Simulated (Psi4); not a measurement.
# M06-L/def2-SVP (core potential, sweep point 3) run of AuBr (bromogold)

Aim: the vertical ionisation energy of AuBr (bromogold) at M06-L/def2-SVP (core potential, sweep point 3), from 2 runs. 

The results are computed with Psi4 1.11.

**1. The system as given**

The species is AuBr (2 atoms), typed as a singlet with charge 0. SMILES: `[Br][Au]`. The shape is that of a PBE0-D4/def2-TZVP optimisation.

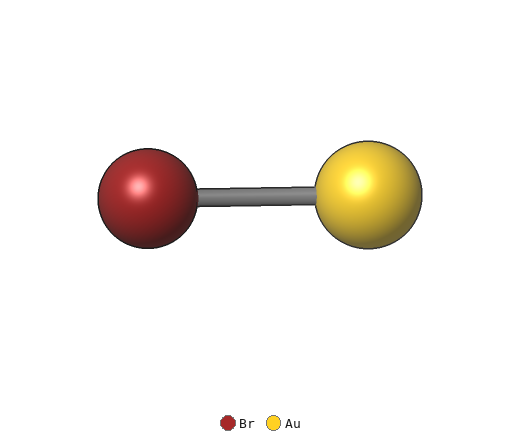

The structure, seen from a chosen angle (bromine red, gold amber).

**2. A single-point energy at M06-L/def2-SVP (core potential, sweep point 3)**

Input file aubr.dat:

```
memory 1.6 GB

molecule system {
  0 1
  Br     1.015100    -0.384900     0.506300
  Au    -0.985700     0.324700    -0.502200
  symmetry c1
}

set {
  basis def2-SVP
  puream true
  scf_type pk
  dft_radial_points 35
  dft_spherical_points 110
}

energy_value, wavefunction = energy("m06-l", return_wfn=True)
```

Launch:

```
psi4 -n 1 aubr.dat aubr.out
```

aubr.out:

```text
Psi4 1.11 release

   => Loading Basis Set <=

    Name: DEF2-SVP
    Role: ORBITAL
    Keyword: BASIS

    !!!  WARNING: ECP capability is in beta. Please check occupations closely.  !!!

         ---------------------------------------------------------
                                   SCF
                              RKS Reference
                        1 Threads,   1525 MiB Core
         ---------------------------------------------------------

  ==> Geometry <==

    Molecular point group: c1
    Full point group: C_inf_v

    Geometry (in Angstrom), charge = 0, multiplicity = 1:

       Center              X                  Y                   Z               Mass
    ------------   -----------------  -----------------  -----------------  -----------------
         BR          -0.000000000000     0.000000000000     1.677968292040    78.918337600000
         AU           0.000000000000    -0.000000000000    -0.672309361770   196.966568790000

  Running in c1 symmetry.

  Rotational constants: A = ************  B =      0.05416  C =      0.05416 [cm^-1]
  Rotational constants: A = ************  B =   1623.81426  C =   1623.81426 [MHz]
  Nuclear repulsion =  149.728201059582119

  Charge       = 0
  Multiplicity = 1
  Electrons    = 54
  Nalpha       = 27
  Nbeta        = 27

  ==> Algorithm <==

[... 118 lines left out ...]
                        Total Energy        Delta E     RMS |[F,P]|
[... 2 lines left out ...]
   @RKS iter   1: -2709.21493890319380   -1.40656e+00   2.25857e-02 ADIIS/DIIS
[... 1 line left out ...]
   @RKS iter   3: -2709.50320542423651   -1.27192e+00   6.61660e-03 ADIIS/DIIS
[... 1 line left out ...]
   @RKS iter   5: -2709.60551909634523   -9.98263e-03   1.20132e-03 ADIIS/DIIS
[... 1 line left out ...]
   @RKS iter   7: -2709.60834122108099   -5.52001e-05   5.23581e-05 DIIS
[... 1 line left out ...]
   @RKS iter   9: -2709.60835056951873   -1.26175e-07   1.28483e-06 DIIS
[... 1 line left out ...]
  Energy and wave function converged.
[... 26 lines left out ...]
    Final Occupation by Irrep:
              A
    DOCC [    27 ]
    NA   [    27 ]
    NB   [    27 ]

  @RKS Final Energy: -2709.60835057360509

   => Energetics <=

    Nuclear Repulsion Energy =            149.7282010595821191
    One-Electron Energy =               -4119.9235149613250542
    Two-Electron Energy =                1364.8306639524639650
    DFT Exchange-Correlation Energy =    -104.2437006243261379
    Empirical Dispersion Energy =           0.0000000000000000
    VV10 Nonlocal Energy =                  0.0000000000000000
    Total Energy =                      -2709.6083505736050938

Computation Completed

Properties will be evaluated at   0.000000,   0.000000,   0.000000 [a0]

Properties computed using the SCF density matrix

 Multipole Moments:

 ------------------------------------------------------------------------------------
     Multipole            Electronic (a.u.)      Nuclear  (a.u.)        Total (a.u.)
 ------------------------------------------------------------------------------------

 L = 1.  Multiply by 2.5417464519 to convert [e a0] to [Debye]
 Dipole X            :         -0.0000021           -0.0000000           -0.0000021
 Dipole Y            :         -0.0000000            0.0000000           -0.0000000
 Dipole Z            :        -88.0711764           86.8423874           -1.2287890
 Magnitude           :                                                    1.2287890

 ------------------------------------------------------------------------------------

	total time  =          1 seconds =       0.02 minutes

    Psi4 run time: 0:00:01.01
```

Wall time 1.7 s (1 thread of Intel Xeon 6975P-C (Granite Rapids), shared host); peak memory 0.27 GiB.

**3. The doublet cation at the same level**

Input file calc.in:

```
memory 1600 mb

molecule geom {
  1 2
  Br     1.015100    -0.384900     0.506300
  Au    -0.985700     0.324700    -0.502200
  symmetry c1
}

set {
  reference uks
  puream true
  scf_type pk
  dft_radial_points 35
  dft_spherical_points 110
  maxiter 150
}

e_tot, wfn = energy('m06-l/def2-SVP', return_wfn=True)
print_variables()
```

Launch:

```
psi4 calc.in calc.out -n 1
```

calc.out, cut to the lines that bear on the results:

```text
[...]
    !!!  WARNING: ECP capability is in beta. Please check occupations closely.  !!!
[...]
  Running in c1 symmetry.
[...]
  Nuclear repulsion =  149.728201059582119
[...]
  Multiplicity = 2
[...]
  Nalpha       = 27
  Nbeta        = 26
[...]
   @UKS iter   2: -2706.58090755961211    2.17131e+00   3.51330e-02 ADIIS/DIIS
[...]
   @UKS iter  11: -2709.24926102858308   -3.34985e-08   7.49749e-07 DIIS
[...]
   @S^2 Expected:                7.500000000E-01
[...]
```

Wall time 1.9 s (1 thread of Intel Xeon 6975P-C (Granite Rapids), shared host); peak memory 0.27 GiB.

**4. Results**

At M06-L/def2-SVP (core potential, sweep point 3):

```
                                          quantity           value
                        singlet AuBr: total energy  -2709.60835 Eh
                       singlet AuBr: dipole moment          3.12 D
                         singlet AuBr: HOMO energy        -6.53 eV
                         singlet AuBr: LUMO energy        -4.01 eV
                       singlet AuBr: HOMO–LUMO gap         2.52 eV
                      doublet cation: total energy  -2709.24926 Eh
doublet cation: HOMO energy (highest over α and β)       -13.59 eV
 doublet cation: LUMO energy (lowest over α and β)       -13.15 eV
                              doublet cation: ⟨S²⟩           0.755
vertical ionisation energy (to the doublet cation)        9.771 eV
```

**Reading.** The vertical ionisation energy comes to 9.77 eV (225 kcal/mol). The negative HOMO energy of the first species, 6.53 eV, lies 3.24 eV below that difference.
